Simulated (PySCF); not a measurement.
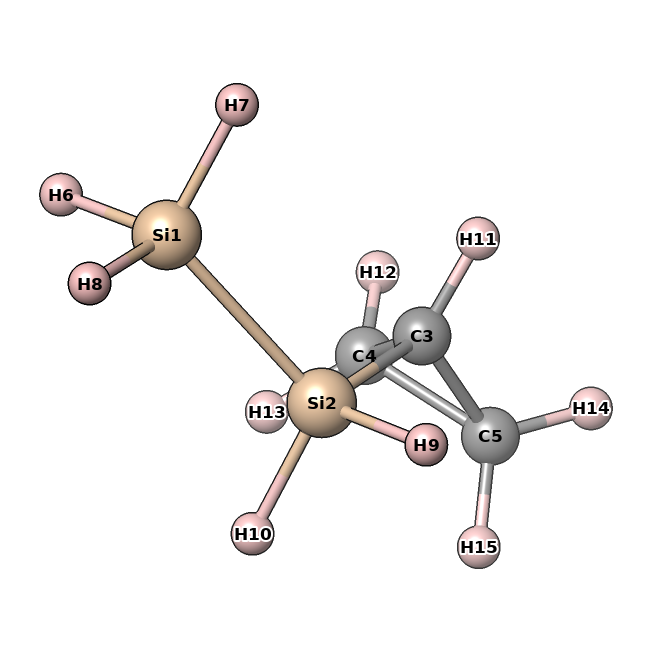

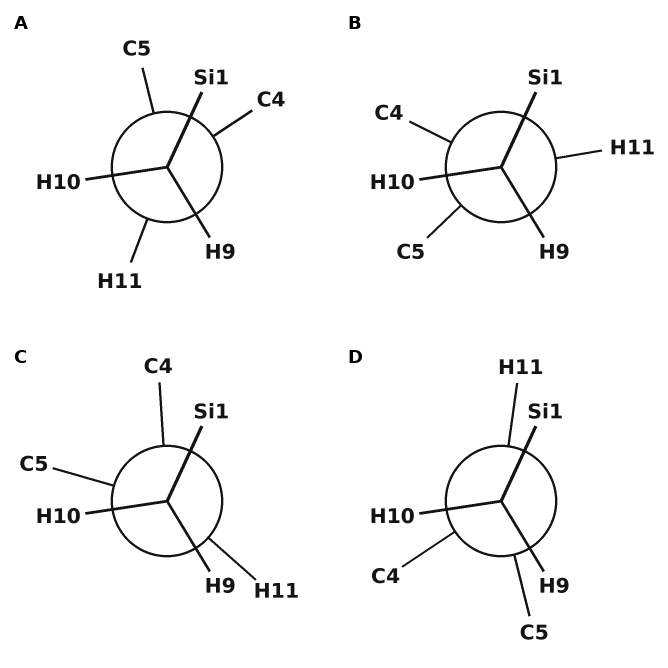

Depth is shown by fading: the farther an atom, the more it takes the colour of the background. Bonds that would overlap in a projection are set slightly apart. The geometry was computed by an optimisation with GFN2-xTB. No frequency run is at hand to confirm it as a minimum.

**Which Newman projection shows the view along Si2–C3, with Si2 in front?**

B. The torsion angle Si1–Si2–C3–C4 is −89°, about perpendicular.

Cost: the PBE0/pcSseg-1 NMR shielding run behind this (15 atoms in its input) took 14 s (wall time) on one thread (processor not recorded).
